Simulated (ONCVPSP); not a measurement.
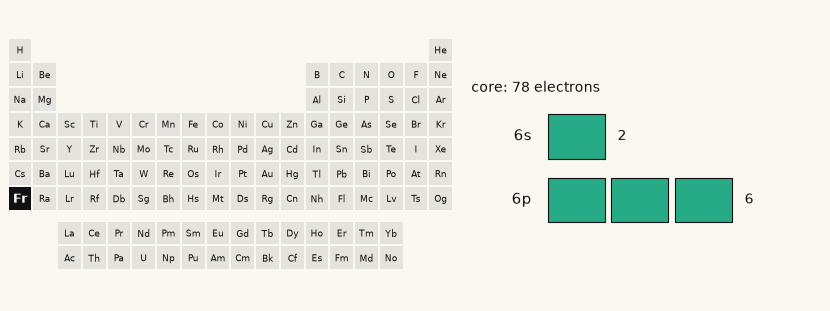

*Left, the place of francium in the periodic table; right, the valence shells of the reference configuration: a box for each of the 2l + 1 orbitals, shaded by the share of the shell that is filled, with the electron count at the right. The shells are those of the unaltered input.*

**Run report: Fr, pseudopotential generation**

Francium (Fr, Z = 87), core [Xe] 4f14 5d10, reference valence 6s2 6p6 (an ion of charge +1), valence charge 9. (This line and the method describe the unaltered input from which the odd one was made.) Computed at this level: ONCV potential, LDA (Perdew-Wang 92), scalar-relativistic, made with ONCVPSP 4.0.1.

What the run reported:

- outcome: generated
- ghost flags of the generator: 0 GHOST(-), 1 GHOST(+)
- largest excitation error printed: 8.6 meV
- hardware: 1 CPU thread, shared host
- wall time: 3.2 s

What is odd here:

The input is odd on purpose: depsh set to zero. The program ran to the end. The all-electron atom is untouched: its total energy equals that from the unaltered input (−24245.9405 Ha). The pseudo-atom's energy and ghost flags in the reference configuration are also those from the unaltered input, so the oddity leaves no trace there. This setting only spaces or bounds the energies of the logarithmic derivatives; it doesn't enter the potential. Warnings of the program, in the generation or the tests: wellstate: moderately localized bound state found for n= 6 l= 2.

The input:
```
# ATOM AND REFERENCE CONFIGURATION
# atsym  z   nc   nv     iexc    psfile
  Fr 87.00   13    2  -001012      upf
#
#   n    l    f
    1    0    2.00
    2    0    2.00
    2    1    6.00
    3    0    2.00
    3    1    6.00
    3    2   10.00
    4    0    2.00
    4    1    6.00
    4    2   10.00
    4    3   14.00
    5    0    2.00
    5    1    6.00
    5    2   10.00
    6    0    2.00
    6    1    6.00
#
# PSEUDOPOTENTIAL AND OPTIMIZATION
# lmax
    2
#
#   l,   rc,      ep,       ncon, nbas, qcut
    0    2.50    0.00    4    8    5.00
    1    2.65    0.00    4    7    4.90
    2    2.70    0.17    4    8    3.70
#
# LOCAL POTENTIAL
# lloc, lpopt,  rc(5),   dvloc0
    4    4    1.90    1.00
#
# VANDERBILT-KLEINMAN-BYLANDER PROJECTORs
# l, nproj, debl
    0    3    2.40
    1    1    0.80
    2    2    3.00
#
# MODEL CORE CHARGE
# icmod, fcfact, rcfact
    0    0.00    0.00
#
# LOG DERIVATIVE ANALYSIS
# epsh1, epsh2, depsh
   -3.00    5.00    0.00
#
# OUTPUT GRID
# rlmax, drl
    6.00    0.01
#
# TEST CONFIGURATIONS
# ncnf
    4
# nvcnf
#   n    l    f
    3
    6    0    2.00
    6    1    6.00
    7    0    1.00
#
    3
    6    0    2.00
    6    1    6.00
    7    0    0.50
#
    3
    6    0    2.00
    6    1    6.00
    7    1    1.00
#
    3
    6    0    2.00
    6    1    5.00
    7    0    1.00
#
```

Run as:
```bash
oncvpsp.x < Fr.dat > Fr.out
```

Log (extracts):
```
ONCVPSP  (Optimized Norm-Conservinng Vanderbilt PSeudopotential)
scalar-relativistic version 4.0.1

#   n    l    f        energy (Ha)
    1    0    2.00    -3.7244898E+03
    2    0    2.00    -6.8155585E+02
    2    1    6.00    -5.7612267E+02
    3    0    2.00    -1.6825515E+02
    3    1    6.00    -1.3855860E+02
    3    2   10.00    -1.1058906E+02
    4    0    2.00    -4.0825814E+01
    4    1    6.00    -3.1108383E+01
    4    2   10.00    -2.0599182E+01
    4    3   14.00    -9.1827189E+00
    5    0    2.00    -8.3532722E+00
    5    1    6.00    -5.4734903E+00
    5    2   10.00    -2.3178801E+00
    6    0    2.00    -1.2512744E+00
    6    1    6.00    -6.4705608E-01

Reference configufation results
  iterations    24
  all-electron total energy (Ha)   -2.42459405D+04

Begin loop to  construct optimized pseudo wave functions
and semi-local pseudopoentials for all angular momenta

   Wellstate for l =  0  n =  8
     eigenvalue =   1.1487
     asymptotic potential =   1.6487
     half-point radius =  4.2231

   Wellstate for l =  0  n = 10
     eigenvalue =   3.5487
     asymptotic potential =   4.0487
     half-point radius =  4.7412

Calculating optimized projector #   1

 for l=   0

    Fraction of norm inside rc  0.898006
    Optimizing pswf for qcut=   5.01 a_B^-1,  ecut=  12.53 Ha
    Residual kinetic energy error=  1.42D-06 Ha

    Energy error per electron        Cutoff
         Ha          eV             Ha
         0.01000     0.27211        6.43
         0.00100     0.02721        8.51
         0.00010     0.00272       10.20
         0.00001     0.00027       11.43

Calculating optimized projector #   2

 for l=   0

    Fraction of norm inside rc  0.170787
    Optimizing pswf for qcut=   5.01 a_B^-1,  ecut=  12.53 Ha
    Residual kinetic energy error=  2.46D-05 Ha

    Energy error per electron        Cutoff
         Ha          eV             Ha
         0.01000     0.27211        7.25
         0.00100     0.02721        9.67
         0.00010     0.00272       11.48
         0.00001     0.00027       16.56

Calculating optimized projector #   3

 for l=   0

    Fraction of norm inside rc  0.101284
    Optimizing pswf for qcut=   5.01 a_B^-1,  ecut=  12.53 Ha
    Residual kinetic energy error=  1.95D-04 Ha

    Energy error per electron        Cutoff
         Ha          eV             Ha
         0.01000     0.27211        8.76
         0.00100     0.02721       10.81
         0.00010     0.00272       15.15
         0.00001     0.00027       28.73

Calculating optimized projector #   1

 for l=   1

    Fraction of norm inside rc  0.744876
    Optimizing pswf for qcut=   4.90 a_B^-1,  ecut=  12.03 Ha
    Residual kinetic energy error=  2.14D-06 Ha

    Energy error per electron        Cutoff
         Ha          eV             Ha
         0.01000     0.27211        4.66
         0.00100     0.02721        7.81
         0.00010     0.00272        9.63
         0.00001     0.00027       11.24

WARNING wellstate: moderately localized bound state found for n= 6 l=  2
WARNING scattering state with energy  0.05000000
WARNING will be used for the first projector

   Wellstate for l =  2  n =  7
     eigenvalue =   0.0500
     asymptotic potential =   0.5500
     half-point radius = 13.0086

   Wellstate for l =  2  n =  9
     eigenvalue =   3.0500
     asymptotic potential =   3.5500
     half-point radius =  4.8176

Calculating optimized projector #   1

 for l=   2

    Fraction of norm inside rc  0.104403
    Optimizing pswf for qcut=   3.71 a_B^-1,  ecut=   6.87 Ha
    Residual kinetic energy error=  9.33D-06 Ha

    Energy error per electron        Cutoff
         Ha          eV             Ha
         0.01000     0.27211        1.71
         0.00100     0.02721        2.57
         0.00010     0.00272        3.81
         0.00001     0.00027        7.00

Calculating optimized projector #   2

 for l=   2

    Fraction of norm inside rc  0.146888
    Optimizing pswf for qcut=   3.71 a_B^-1,  ecut=   6.87 Ha
    Residual kinetic energy error=  8.09D-03 Ha

    Energy error per electron        Cutoff
         Ha          eV             Ha
         0.01000     0.27211        6.30
         0.00100     0.02721       11.00
         0.00010     0.00272       34.90
         0.00001     0.00027       41.32

Construct Vanderbilt / Kleinmman-Bylander projectors

B matrix Hermiticity error, ll=   0
   1   2   -2.5292E-04
   1   3   -3.7569E-04
   2   3   -1.5704E-04

  Orthonormal projector coefficients  6.5171E+00  1.0504E+00  2.2145E-01

B matrix Hermiticity error, ll=   2
   1   2   -7.8087E-05

  Orthonormal projector coefficients  2.3521E+00  5.0205E-01

Pseudoatom total energy  -19.156466

Diagnostic tests using Vanderbilt-Kleinman-Bylander pseudopotentials
  1 or more projectors used as specified by nproj input data

   l    rcore       rmatch      e in        delta e   norm test  slope test

   0   2.5099605   2.5861684  -1.2512744   0.0000002   1.0001005   1.0001009
   0   2.5099605   2.5861684   1.1487256   0.0000205   1.0001873   1.0001873
   0   2.5099605   2.5861684   3.5487256   0.0000045   1.0003601   1.0003601

   1   2.6646901   2.7455958  -0.6470561  -0.0000012   0.9999984   1.0000044

   2   2.7129428   2.7953137   0.0500000   0.0000023   1.0000538   1.0000538
   2   2.7129428   2.7953137   3.0500000   0.0000573   1.0001994   1.0001994

 Testing for bound ghosts
   n   l    E NL Schr. Eq   E Basis Diag.   E Cutoff

   1   0       -1.251274       -1.251274     55.59

   2   1       -0.647057       -0.647030     21.81

   3   2       -0.152259       -0.144201     46.70

 Testing for highly-localized positive-energy ghosts
       l    <radius>/rc     E Basis Diag.   E Cutoff

       0        0.286444        6.691133     55.59  WARNING - GHOST(+)

Test configuration 0

   n   l     f        eae           eps        diff
   1   0  2.0000-3724.48983433
   2   0  2.0000 -681.55584938
   2   1  6.0000 -576.12267043
   3   0  2.0000 -168.25515173
   3   1  6.0000 -138.55860141
   3   2 10.0000 -110.58905652
   4   0  2.0000  -40.82581375
   4   1  6.0000  -31.10838348
   4   2 10.0000  -20.59918182
   4   3 14.0000   -9.18271892
   5   0  2.0000   -8.35327223
   5   1  6.0000   -5.47349033
   5   2 10.0000   -2.31788009
   6   0  2.0000   -1.25127437   -1.25127417    2.04D-07
   6   1  6.0000   -0.64705608   -0.64705732   -1.25D-06

    Total energies and differences
      AE_ref= -2.42459405D+04  AE_tst= -2.42459405D+04  dif=  0.00D+00
      PS_ref= -1.91564658D+01  PS_tst= -1.91564658D+01  dif=  0.00D+00
      PSP excitation error=  0.00D+00

Test configuration 1

   n   l     f        eae           eps        diff
   1   0  2.0000-3724.29197302
   2   0  2.0000 -681.35802131
   2   1  6.0000 -575.92486358
   3   0  2.0000 -168.05729585
   3   1  6.0000 -138.36074999
   3   2 10.0000 -110.39120334
   4   0  2.0000  -40.62798694
   4   1  6.0000  -30.91056673
   4   2 10.0000  -20.40137329
   4   3 14.0000   -8.98491407
   5   0  2.0000   -8.15565158
   5   1  6.0000   -5.27595250
   5   2 10.0000   -2.12051675
   6   0  2.0000   -1.05465078   -1.05465945   -8.67D-06
   6   1  6.0000   -0.45346187   -0.45347062   -8.75D-06
   7   0  1.0000   -0.08576414   -0.08577182   -7.68D-06

    Total energies and differences
      AE_ref= -2.42459405D+04  AE_tst= -2.42460945D+04  dif= -1.54D-01
      PS_ref= -1.91564658D+01  PS_tst= -1.93104695D+01  dif= -1.54D-01
      PSP excitation error=  1.50D-05

Test configuration 2

   n   l     f        eae           eps        diff
   1   0  2.0000-3724.38524959
   2   0  2.0000 -681.45128609
   2   1  6.0000 -576.01812024
   3   0  2.0000 -168.15057185
   3   1  6.0000 -138.45402431
   3   2 10.0000 -110.48447826
   4   0  2.0000  -40.72125270
   4   1  6.0000  -31.00382879
   4   2 10.0000  -20.49463231
   4   3 14.0000   -9.07817176
   5   0  2.0000   -8.24884117
   5   1  6.0000   -5.36911110
   5   2 10.0000   -2.21360942
   6   0  2.0000   -1.14747195   -1.14748194   -9.99D-06
   6   1  6.0000   -0.54515414   -0.54516419   -1.01D-05
   7   0  0.5000   -0.15403059   -0.15404020   -9.61D-06

    Total energies and differences
      AE_ref= -2.42459405D+04  AE_tst= -2.42460347D+04  dif= -9.42D-02
      PS_ref= -1.91564658D+01  PS_tst= -1.92507069D+01  dif= -9.42D-02
      PSP excitation error=  7.90D-06

Test configuration 3

   n   l     f        eae           eps        diff
   1   0  2.0000-3724.34718896
   2   0  2.0000 -681.41327317
   2   1  6.0000 -575.98008872
   3   0  2.0000 -168.11261595
   3   1  6.0000 -138.41606573
   3   2 10.0000 -110.44651986
   4   0  2.0000  -40.68331551
   4   1  6.0000  -30.96589023
   4   2 10.0000  -20.45669330
   4   3 14.0000   -9.04023436
   5   0  2.0000   -8.21088678
   5   1  6.0000   -5.33114066
   5   2 10.0000   -2.17561418
   6   0  2.0000   -1.10948568   -1.10868466    8.01D-04
   6   1  6.0000   -0.50635930   -0.50563949    7.20D-04
   7   1  1.0000   -0.04778555   -0.04784673   -6.12D-05

    Total energies and differences
      AE_ref= -2.42459405D+04  AE_tst= -2.42460310D+04  dif= -9.05D-02
      PS_ref= -1.91564658D+01  PS_tst= -1.92472574D+01  dif= -9.08D-02
      PSP excitation error=  3.15D-04

Test configuration 4

   n   l     f        eae           eps        diff
   1   0  2.0000-3724.65543292
   2   0  2.0000 -681.71970065
   2   1  6.0000 -576.28670453
   3   0  2.0000 -168.41809506
   3   1  6.0000 -138.72155575
   3   2 10.0000 -110.75199993
   4   0  2.0000  -40.98805406
   4   1  6.0000  -31.27053986
   4   2 10.0000  -20.76124580
   4   3 14.0000   -9.34469956
   5   0  2.0000   -8.51338480
   5   1  6.0000   -5.63291876
   5   2 10.0000   -2.47507665
   6   0  2.0000   -1.38797272   -1.38716219    8.11D-04
   6   1  5.0000   -0.76321682   -0.76250813    7.09D-04
   7   0  1.0000   -0.28271396   -0.28269412    1.98D-05

    Total energies and differences
      AE_ref= -2.42459405D+04  AE_tst= -2.42454901D+04  dif=  4.50D-01
      PS_ref= -1.91564658D+01  PS_tst= -1.87060336D+01  dif=  4.50D-01
      PSP excitation error= -4.48D-05
```
